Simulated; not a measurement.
## Molecular dynamics, with input and output: C$_{3}$H$_{6}$S (part 2 of 4)

The same run, continued: C$_{3}$H$_{6}$S; RKS PBE0-D4/6-31G. It belongs to a series of runs on one base structure; here: dynamics from the highest image of the converged band.

Geometry of the input (Å):
```
C  -0.6568  1.0226  0.0218
C  0.1911  -0.1312  0.5698
C  1.0499  -0.9203  -0.1972
S  0.2324  -1.7465  -1.5442
H  -0.8262  0.9248  -1.0532
H  -1.6279  1.0807  0.5219
H  -0.1284  1.9671  0.2060
H  -0.6936  -1.0949  -0.2100
H  0.4714  0.0216  1.6140
H  2.0711  -1.1751  0.0740
```

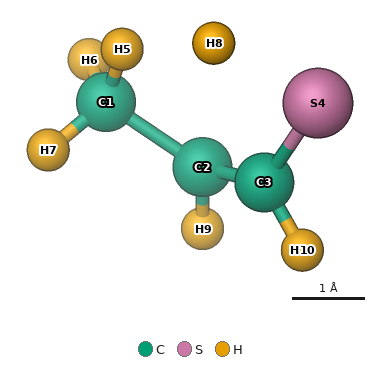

**Figure 1.** The geometry at step 150 of the log (ball-and-stick view, seen at a tilt; atoms are numbered from 1 in the order of the input).

Output, continued
```
md step    99: t =    49.50 fs  T =  1178.9 K  F+E_penalty+E_count = -14032.22580377 eV  E_kin = 1.219115 eV  conserved = -14031.00668829 eV  (26 SCF iters, 3 dispersion substeps)
md step   100: t =    50.00 fs  T =  1313.9 K  F+E_penalty+E_count = -14032.36598103 eV  E_kin = 1.358640 eV  conserved = -14031.00734143 eV  (27 SCF iters, 3 dispersion substeps)
md step   101: t =    50.50 fs  T =  1449.6 K  F+E_penalty+E_count = -14032.50724178 eV  E_kin = 1.499003 eV  conserved = -14031.00823898 eV  (26 SCF iters, 3 dispersion substeps)
md step   102: t =    51.00 fs  T =  1573.3 K  F+E_penalty+E_count = -14032.63632940 eV  E_kin = 1.626887 eV  conserved = -14031.00944244 eV  (26 SCF iters, 3 dispersion substeps)
md step   103: t =    51.50 fs  T =  1668.3 K  F+E_penalty+E_count = -14032.73605400 eV  E_kin = 1.725136 eV  conserved = -14031.01091802 eV  (28 SCF iters, 3 dispersion substeps)
md step   104: t =    52.00 fs  T =  1715.5 K  F+E_penalty+E_count = -14032.78636640 eV  E_kin = 1.774009 eV  conserved = -14031.01235771 eV  (27 SCF iters, 3 dispersion substeps)
md step   105: t =    52.50 fs  T =  1698.7 K  F+E_penalty+E_count = -14032.76962640 eV  E_kin = 1.756637 eV  conserved = -14031.01298980 eV  (26 SCF iters, 3 dispersion substeps)
md step   106: t =    53.00 fs  T =  1615.4 K  F+E_penalty+E_count = -14032.68219169 eV  E_kin = 1.670437 eV  conserved = -14031.01175461 eV  (26 SCF iters, 3 dispersion substeps)
md step   107: t =    53.50 fs  T =  1489.7 K  F+E_penalty+E_count = -14032.54875531 eV  E_kin = 1.540477 eV  conserved = -14031.00827851 eV  (28 SCF iters, 3 dispersion substeps)
md step   108: t =    54.00 fs  T =  1374.4 K  F+E_penalty+E_count = -14032.42533621 eV  E_kin = 1.421226 eV  conserved = -14031.00410985 eV  (27 SCF iters, 3 dispersion substeps)
md step   109: t =    54.50 fs  T =  1327.4 K  F+E_penalty+E_count = -14032.37493902 eV  E_kin = 1.372646 eV  conserved = -14031.00229298 eV  (27 SCF iters, 3 dispersion substeps)
md step   110: t =    55.00 fs  T =  1373.2 K  F+E_penalty+E_count = -14032.42437799 eV  E_kin = 1.420011 eV  conserved = -14031.00436747 eV  (27 SCF iters, 3 dispersion substeps)
md step   111: t =    55.50 fs  T =  1484.1 K  F+E_penalty+E_count = -14032.54317302 eV  E_kin = 1.534689 eV  conserved = -14031.00848450 eV  (27 SCF iters, 3 dispersion substeps)
md step   112: t =    56.00 fs  T =  1602.7 K  F+E_penalty+E_count = -14032.66890893 eV  E_kin = 1.657277 eV  conserved = -14031.01163231 eV  (26 SCF iters, 3 dispersion substeps)
md step   113: t =    56.50 fs  T =  1680.4 K  F+E_penalty+E_count = -14032.75018419 eV  E_kin = 1.737697 eV  conserved = -14031.01248730 eV  (26 SCF iters, 3 dispersion substeps)
md step   114: t =    57.00 fs  T =  1698.5 K  F+E_penalty+E_count = -14032.76791607 eV  E_kin = 1.756340 eV  conserved = -14031.01157596 eV  (24 SCF iters, 3 dispersion substeps)
md step   115: t =    57.50 fs  T =  1663.5 K  F+E_penalty+E_count = -14032.73012635 eV  E_kin = 1.720161 eV  conserved = -14031.00996515 eV  (24 SCF iters, 3 dispersion substeps)
md step   116: t =    58.00 fs  T =  1594.4 K  F+E_penalty+E_count = -14032.65718782 eV  E_kin = 1.648770 eV  conserved = -14031.00841749 eV  (24 SCF iters, 3 dispersion substeps)
md step   117: t =    58.50 fs  T =  1511.5 K  F+E_penalty+E_count = -14032.57027070 eV  E_kin = 1.563012 eV  conserved = -14031.00725904 eV  (24 SCF iters, 3 dispersion substeps)
md step   118: t =    59.00 fs  T =  1430.6 K  F+E_penalty+E_count = -14032.48584761 eV  E_kin = 1.479314 eV  conserved = -14031.00653356 eV  (24 SCF iters, 3 dispersion substeps)
md step   119: t =    59.50 fs  T =  1361.9 K  F+E_penalty+E_count = -14032.41451200 eV  E_kin = 1.408357 eV  conserved = -14031.00615491 eV  (24 SCF iters, 3 dispersion substeps)
md step   120: t =    60.00 fs  T =  1311.2 K  F+E_penalty+E_count = -14032.36192720 eV  E_kin = 1.355927 eV  conserved = -14031.00600048 eV  (24 SCF iters, 3 dispersion substeps)
md step   121: t =    60.50 fs  T =  1280.9 K  F+E_penalty+E_count = -14032.33049863 eV  E_kin = 1.324545 eV  conserved = -14031.00595379 eV  (24 SCF iters, 3 dispersion substeps)
md step   122: t =    61.00 fs  T =  1271.8 K  F+E_penalty+E_count = -14032.32104369 eV  E_kin = 1.315114 eV  conserved = -14031.00592938 eV  (24 SCF iters, 3 dispersion substeps)
md step   123: t =    61.50 fs  T =  1284.4 K  F+E_penalty+E_count = -14032.33404996 eV  E_kin = 1.328164 eV  conserved = -14031.00588605 eV  (24 SCF iters, 3 dispersion substeps)
md step   124: t =    62.00 fs  T =  1319.5 K  F+E_penalty+E_count = -14032.37028233 eV  E_kin = 1.364450 eV  conserved = -14031.00583280 eV  (24 SCF iters, 3 dispersion substeps)
md step   125: t =    62.50 fs  T =  1377.9 K  F+E_penalty+E_count = -14032.43063807 eV  E_kin = 1.424818 eV  conserved = -14031.00582012 eV  (24 SCF iters, 3 dispersion substeps)
md step   126: t =    63.00 fs  T =  1459.7 K  F+E_penalty+E_count = -14032.51534731 eV  E_kin = 1.509419 eV  conserved = -14031.00592787 eV  (24 SCF iters, 3 dispersion substeps)
md step   127: t =    63.50 fs  T =  1563.2 K  F+E_penalty+E_count = -14032.62274188 eV  E_kin = 1.616490 eV  conserved = -14031.00625145 eV  (24 SCF iters, 3 dispersion substeps)
md step   128: t =    64.00 fs  T =  1683.6 K  F+E_penalty+E_count = -14032.74783789 eV  E_kin = 1.740946 eV  conserved = -14031.00689176 eV  (24 SCF iters, 3 dispersion substeps)
md step   129: t =    64.50 fs  T =  1811.3 K  F+E_penalty+E_count = -14032.88092703 eV  E_kin = 1.872989 eV  conserved = -14031.00793843 eV  (24 SCF iters, 3 dispersion substeps)
md step   130: t =    65.00 fs  T =  1931.2 K  F+E_penalty+E_count = -14033.00647717 eV  E_kin = 1.997046 eV  conserved = -14031.00943090 eV  (24 SCF iters, 3 dispersion substeps)
md step   131: t =    65.50 fs  T =  2022.8 K  F+E_penalty+E_count = -14033.10301234 eV  E_kin = 2.091749 eV  conserved = -14031.01126377 eV  (24 SCF iters, 3 dispersion substeps)
md step   132: t =    66.00 fs  T =  2062.1 K  F+E_penalty+E_count = -14033.14539743 eV  E_kin = 2.132377 eV  conserved = -14031.01302014 eV  (24 SCF iters, 3 dispersion substeps)
md step   133: t =    66.50 fs  T =  2028.9 K  F+E_penalty+E_count = -14033.11182442 eV  E_kin = 2.098008 eV  conserved = -14031.01381661 eV  (24 SCF iters, 3 dispersion substeps)
md step   134: t =    67.00 fs  T =  1919.4 K  F+E_penalty+E_count = -14032.99723032 eV  E_kin = 1.984769 eV  conserved = -14031.01246090 eV  (24 SCF iters, 3 dispersion substeps)
md step   135: t =    67.50 fs  T =  1761.1 K  F+E_penalty+E_count = -14032.82958139 eV  E_kin = 1.821099 eV  conserved = -14031.00848265 eV  (24 SCF iters, 3 dispersion substeps)
md step   136: t =    68.00 fs  T =  1615.0 K  F+E_penalty+E_count = -14032.67367299 eV  E_kin = 1.670035 eV  conserved = -14031.00363776 eV  (24 SCF iters, 3 dispersion substeps)
md step   137: t =    68.50 fs  T =  1548.9 K  F+E_penalty+E_count = -14032.60316520 eV  E_kin = 1.601668 eV  conserved = -14031.00149732 eV  (24 SCF iters, 3 dispersion substeps)
md step   138: t =    69.00 fs  T =  1591.7 K  F+E_penalty+E_count = -14032.64986614 eV  E_kin = 1.645993 eV  conserved = -14031.00387315 eV  (24 SCF iters, 3 dispersion substeps)
md step   139: t =    69.50 fs  T =  1712.0 K  F+E_penalty+E_count = -14032.77888977 eV  E_kin = 1.770308 eV  conserved = -14031.00858163 eV  (24 SCF iters, 3 dispersion substeps)
md step   140: t =    70.00 fs  T =  1843.5 K  F+E_penalty+E_count = -14032.91851969 eV  E_kin = 1.906351 eV  conserved = -14031.01216874 eV  (24 SCF iters, 3 dispersion substeps)
md step   141: t =    70.50 fs  T =  1930.5 K  F+E_penalty+E_count = -14033.00948812 eV  E_kin = 1.996260 eV  conserved = -14031.01322817 eV  (24 SCF iters, 3 dispersion substeps)
md step   142: t =    71.00 fs  T =  1949.2 K  F+E_penalty+E_count = -14033.02807112 eV  E_kin = 2.015664 eV  conserved = -14031.01240730 eV  (24 SCF iters, 3 dispersion substeps)
md step   143: t =    71.50 fs  T =  1903.8 K  F+E_penalty+E_count = -14032.97956034 eV  E_kin = 1.968710 eV  conserved = -14031.01085054 eV  (23 SCF iters, 3 dispersion substeps)
md step   144: t =    72.00 fs  T =  1811.5 K  F+E_penalty+E_count = -14032.88250338 eV  E_kin = 1.873201 eV  conserved = -14031.00930217 eV  (24 SCF iters, 3 dispersion substeps)
md step   145: t =    72.50 fs  T =  1691.7 K  F+E_penalty+E_count = -14032.75735309 eV  E_kin = 1.749305 eV  conserved = -14031.00804799 eV  (24 SCF iters, 3 dispersion substeps)
md step   146: t =    73.00 fs  T =  1561.2 K  F+E_penalty+E_count = -14032.62154899 eV  E_kin = 1.614437 eV  conserved = -14031.00711232 eV  (24 SCF iters, 3 dispersion substeps)
md step   147: t =    73.50 fs  T =  1433.3 K  F+E_penalty+E_count = -14032.48857801 eV  E_kin = 1.482145 eV  conserved = -14031.00643321 eV  (25 SCF iters, 3 dispersion substeps)
md step   148: t =    74.00 fs  T =  1317.6 K  F+E_penalty+E_count = -14032.36849601 eV  E_kin = 1.362541 eV  conserved = -14031.00595533 eV  (25 SCF iters, 3 dispersion substeps)
md step   149: t =    74.50 fs  T =  1221.2 K  F+E_penalty+E_count = -14032.26851396 eV  E_kin = 1.262861 eV  conserved = -14031.00565330 eV  (25 SCF iters, 3 dispersion substeps)
md step   150: t =    75.00 fs  T =  1148.6 K  F+E_penalty+E_count = -14032.19325366 eV  E_kin = 1.187736 eV  conserved = -14031.00551721 eV  (25 SCF iters, 3 dispersion substeps)
md step   151: t =    75.50 fs  T =  1101.8 K  F+E_penalty+E_count = -14032.14484159 eV  E_kin = 1.139310 eV  conserved = -14031.00553169 eV  (24 SCF iters, 3 dispersion substeps)
md step   152: t =    76.00 fs  T =  1080.6 K  F+E_penalty+E_count = -14032.12312597 eV  E_kin = 1.117462 eV  conserved = -14031.00566355 eV  (25 SCF iters, 3 dispersion substeps)
md step   153: t =    76.50 fs  T =  1083.4 K  F+E_penalty+E_count = -14032.12618067 eV  E_kin = 1.120318 eV  conserved = -14031.00586309 eV  (26 SCF iters, 3 dispersion substeps)
md step   154: t =    77.00 fs  T =  1107.2 K  F+E_penalty+E_count = -14032.15103152 eV  E_kin = 1.144944 eV  conserved = -14031.00608727 eV  (26 SCF iters, 3 dispersion substeps)
md step   155: t =    77.50 fs  T =  1148.8 K  F+E_penalty+E_count = -14032.19427750 eV  E_kin = 1.187947 eV  conserved = -14031.00633077 eV  (26 SCF iters, 3 dispersion substeps)
md step   156: t =    78.00 fs  T =  1204.5 K  F+E_penalty+E_count = -14032.25219260 eV  E_kin = 1.245549 eV  conserved = -14031.00664384 eV  (27 SCF iters, 3 dispersion substeps)
md step   157: t =    78.50 fs  T =  1269.6 K  F+E_penalty+E_count = -14032.32004800 eV  E_kin = 1.312914 eV  conserved = -14031.00713377 eV  (24 SCF iters, 3 dispersion substeps)
md step   158: t =    79.00 fs  T =  1337.2 K  F+E_penalty+E_count = -14032.39066962 eV  E_kin = 1.382730 eV  conserved = -14031.00793969 eV  (25 SCF iters, 3 dispersion substeps)
md step   159: t =    79.50 fs  T =  1395.9 K  F+E_penalty+E_count = -14032.45265553 eV  E_kin = 1.443488 eV  conserved = -14031.00916710 eV  (25 SCF iters, 3 dispersion substeps)
md step   160: t =    80.00 fs  T =  1429.8 K  F+E_penalty+E_count = -14032.48928291 eV  E_kin = 1.478521 eV  conserved = -14031.01076183 eV  (25 SCF iters, 3 dispersion substeps)
md step   161: t =    80.50 fs  T =  1419.4 K  F+E_penalty+E_count = -14032.48004660 eV  E_kin = 1.467743 eV  conserved = -14031.01230331 eV  (26 SCF iters, 3 dispersion substeps)
md step   162: t =    81.00 fs  T =  1349.0 K  F+E_penalty+E_count = -14032.40774176 eV  E_kin = 1.394928 eV  conserved = -14031.01281365 eV  (26 SCF iters, 3 dispersion substeps)
md step   163: t =    81.50 fs  T =  1220.5 K  F+E_penalty+E_count = -14032.27311249 eV  E_kin = 1.262096 eV  conserved = -14031.01101620 eV  (26 SCF iters, 3 dispersion substeps)
md step   164: t =    82.00 fs  T =  1068.7 K  F+E_penalty+E_count = -14032.11179623 eV  E_kin = 1.105138 eV  conserved = -14031.00665793 eV  (26 SCF iters, 3 dispersion substeps)
md step   165: t =    82.50 fs  T =   959.5 K  F+E_penalty+E_count = -14031.99430949 eV  E_kin = 0.992220 eV  conserved = -14031.00208961 eV  (27 SCF iters, 3 dispersion substeps)
md step   166: t =    83.00 fs  T =   955.9 K  F+E_penalty+E_count = -14031.98963691 eV  E_kin = 0.988482 eV  conserved = -14031.00115451 eV  (27 SCF iters, 3 dispersion substeps)
md step   167: t =    83.50 fs  T =  1069.9 K  F+E_penalty+E_count = -14032.11126559 eV  E_kin = 1.106324 eV  conserved = -14031.00494138 eV  (27 SCF iters, 3 dispersion substeps)
md step   168: t =    84.00 fs  T =  1249.7 K  F+E_penalty+E_count = -14032.30261444 eV  E_kin = 1.292307 eV  conserved = -14031.01030791 eV  (26 SCF iters, 3 dispersion substeps)
md step   169: t =    84.50 fs  T =  1418.6 K  F+E_penalty+E_count = -14032.48057923 eV  E_kin = 1.466900 eV  conserved = -14031.01367879 eV  (28 SCF iters, 3 dispersion substeps)
md step   170: t =    85.00 fs  T =  1521.6 K  F+E_penalty+E_count = -14032.58754974 eV  E_kin = 1.573419 eV  conserved = -14031.01413100 eV  (28 SCF iters, 3 dispersion substeps)
md step   171: t =    85.50 fs  T =  1542.9 K  F+E_penalty+E_count = -14032.60820876 eV  E_kin = 1.595479 eV  conserved = -14031.01272951 eV  (27 SCF iters, 3 dispersion substeps)
md step   172: t =    86.00 fs  T =  1495.0 K  F+E_penalty+E_count = -14032.55670697 eV  E_kin = 1.545923 eV  conserved = -14031.01078441 eV  (27 SCF iters, 3 dispersion substeps)
md step   173: t =    86.50 fs  T =  1401.1 K  F+E_penalty+E_count = -14032.45792352 eV  E_kin = 1.448850 eV  conserved = -14031.00907335 eV  (28 SCF iters, 3 dispersion substeps)
md step   174: t =    87.00 fs  T =  1283.7 K  F+E_penalty+E_count = -14032.33529973 eV  E_kin = 1.327449 eV  conserved = -14031.00785083 eV  (27 SCF iters, 3 dispersion substeps)
md step   175: t =    87.50 fs  T =  1159.6 K  F+E_penalty+E_count = -14032.20622102 eV  E_kin = 1.199150 eV  conserved = -14031.00707114 eV  (27 SCF iters, 3 dispersion substeps)
md step   176: t =    88.00 fs  T =  1040.1 K  F+E_penalty+E_count = -14032.08210084 eV  E_kin = 1.075524 eV  conserved = -14031.00657702 eV  (24 SCF iters, 3 dispersion substeps)
md step   177: t =    88.50 fs  T =   932.4 K  F+E_penalty+E_count = -14031.97035731 eV  E_kin = 0.964136 eV  conserved = -14031.00622093 eV  (27 SCF iters, 3 dispersion substeps)
md step   178: t =    89.00 fs  T =   841.8 K  F+E_penalty+E_count = -14031.87642338 eV  E_kin = 0.870504 eV  conserved = -14031.00591954 eV  (27 SCF iters, 3 dispersion substeps)
md step   179: t =    89.50 fs  T =   772.9 K  F+E_penalty+E_count = -14031.80492478 eV  E_kin = 0.799273 eV  conserved = -14031.00565142 eV  (25 SCF iters, 3 dispersion substeps)
md step   180: t =    90.00 fs  T =   729.7 K  F+E_penalty+E_count = -14031.75997979 eV  E_kin = 0.754545 eV  conserved = -14031.00543437 eV  (26 SCF iters, 3 dispersion substeps)
md step   181: t =    90.50 fs  T =   715.3 K  F+E_penalty+E_count = -14031.74493635 eV  E_kin = 0.739636 eV  conserved = -14031.00530019 eV  (26 SCF iters, 3 dispersion substeps)
md step   182: t =    91.00 fs  T =   731.7 K  F+E_penalty+E_count = -14031.76188105 eV  E_kin = 0.756601 eV  conserved = -14031.00528020 eV  (25 SCF iters, 3 dispersion substeps)
md step   183: t =    91.50 fs  T =   779.2 K  F+E_penalty+E_count = -14031.81111880 eV  E_kin = 0.805714 eV  conserved = -14031.00540455 eV  (25 SCF iters, 3 dispersion substeps)
md step   184: t =    92.00 fs  T =   855.8 K  F+E_penalty+E_count = -14031.89067062 eV  E_kin = 0.884964 eV  conserved = -14031.00570666 eV  (24 SCF iters, 3 dispersion substeps)
md step   185: t =    92.50 fs  T =   956.9 K  F+E_penalty+E_count = -14031.99575943 eV  E_kin = 0.989529 eV  conserved = -14031.00623020 eV  (24 SCF iters, 3 dispersion substeps)
md step   186: t =    93.00 fs  T =  1074.6 K  F+E_penalty+E_count = -14032.11822298 eV  E_kin = 1.111190 eV  conserved = -14031.00703300 eV  (25 SCF iters, 3 dispersion substeps)
md step   187: t =    93.50 fs  T =  1196.9 K  F+E_penalty+E_count = -14032.24582640 eV  E_kin = 1.237649 eV  conserved = -14031.00817703 eV  (24 SCF iters, 3 dispersion substeps)
md step   188: t =    94.00 fs  T =  1307.4 K  F+E_penalty+E_count = -14032.36164941 eV  E_kin = 1.351961 eV  conserved = -14031.00968813 eV  (25 SCF iters, 3 dispersion substeps)
md step   189: t =    94.50 fs  T =  1385.5 K  F+E_penalty+E_count = -14032.44419225 eV  E_kin = 1.432728 eV  conserved = -14031.01146405 eV  (26 SCF iters, 3 dispersion substeps)
md step   190: t =    95.00 fs  T =  1408.6 K  F+E_penalty+E_count = -14032.46966055 eV  E_kin = 1.456571 eV  conserved = -14031.01308987 eV  (26 SCF iters, 3 dispersion substeps)
md step   191: t =    95.50 fs  T =  1359.0 K  F+E_penalty+E_count = -14032.41896086 eV  E_kin = 1.405297 eV  conserved = -14031.01366413 eV  (27 SCF iters, 3 dispersion substeps)
md step   192: t =    96.00 fs  T =  1237.3 K  F+E_penalty+E_count = -14032.29139358 eV  E_kin = 1.279430 eV  conserved = -14031.01196391 eV  (28 SCF iters, 3 dispersion substeps)
md step   193: t =    96.50 fs  T =  1077.0 K  F+E_penalty+E_count = -14032.12125388 eV  E_kin = 1.113692 eV  conserved = -14031.00756165 eV  (27 SCF iters, 3 dispersion substeps)
md step   194: t =    97.00 fs  T =   946.0 K  F+E_penalty+E_count = -14031.98068537 eV  E_kin = 0.978246 eV  conserved = -14031.00243923 eV  (26 SCF iters, 3 dispersion substeps)
md step   195: t =    97.50 fs  T =   916.4 K  F+E_penalty+E_count = -14031.94806685 eV  E_kin = 0.947601 eV  conserved = -14031.00046587 eV  (24 SCF iters, 3 dispersion substeps)
md step   196: t =    98.00 fs  T =  1014.8 K  F+E_penalty+E_count = -14032.05280173 eV  E_kin = 1.049356 eV  conserved = -14031.00344534 eV  (26 SCF iters, 3 dispersion substeps)
md step   197: t =    98.50 fs  T =  1200.7 K  F+E_penalty+E_count = -14032.25042229 eV  E_kin = 1.241606 eV  conserved = -14031.00881657 eV  (25 SCF iters, 3 dispersion substeps)
md step   198: t =    99.00 fs  T =  1397.5 K  F+E_penalty+E_count = -14032.45791841 eV  E_kin = 1.445131 eV  conserved = -14031.01278722 eV  (25 SCF iters, 3 dispersion substeps)
md step   199: t =    99.50 fs  T =  1542.1 K  F+E_penalty+E_count = -14032.60853154 eV  E_kin = 1.594637 eV  conserved = -14031.01389419 eV  (25 SCF iters, 3 dispersion substeps)
these checks for a lower state are left out or cut short: starts, cluster_reference, orbital_swaps, neighbouring_geometries, increment
767 factors; integrals over basis functions are off by at most 2.3e-4 eV
mean field -14032.52412663 eV, -515.6857500671 hartree, gradient 6.5e-5 eV, S^2 0.000000; 0 other end points of the search recorded, 0 dependent functions left out
the calculation of the forces begins
reference -14032.52414590 eV, -515.6857507755 hartree; 20, 20 occupied and 32, 32 virtual orbitals, 767 factors
767 factors; integrals over basis functions are off by at most 2.3e-4 eV
mean field evaluation 1312: about -14032.4590 eV, gradient 4.7e0 eV
mean field -14032.52412663 eV, -515.6857500671 hartree, gradient 6.5e-5 eV, S^2 0.000000; 1 other end points of the search recorded, 0 dependent functions left out
the calculation of the forces begins
reference -14032.52414590 eV, -515.6857507755 hartree; 20, 20 occupied and 32, 32 virtual orbitals, 767 factors
md step   200: t =   100.00 fs  T =  1608.7 K  F+E_penalty+E_count = -14032.67642144 eV  E_kin = 1.663521 eV  conserved = -14031.01290030 eV  (24 SCF iters, 3 dispersion substeps)
```

The PBE0-D4/6-31G dynamics run behind this (10 atoms in its input) took 7.6 min of wall time on one thread of Arm Neoverse V1, with a peak memory of 0.11 GiB. Command: `dft run input.yaml --threads 1 --pin off --max-ram 2048MiB --backend cpu --events-out ev --progress --plain --runs-dir out`. The host was shared with other jobs. The program was a development build.
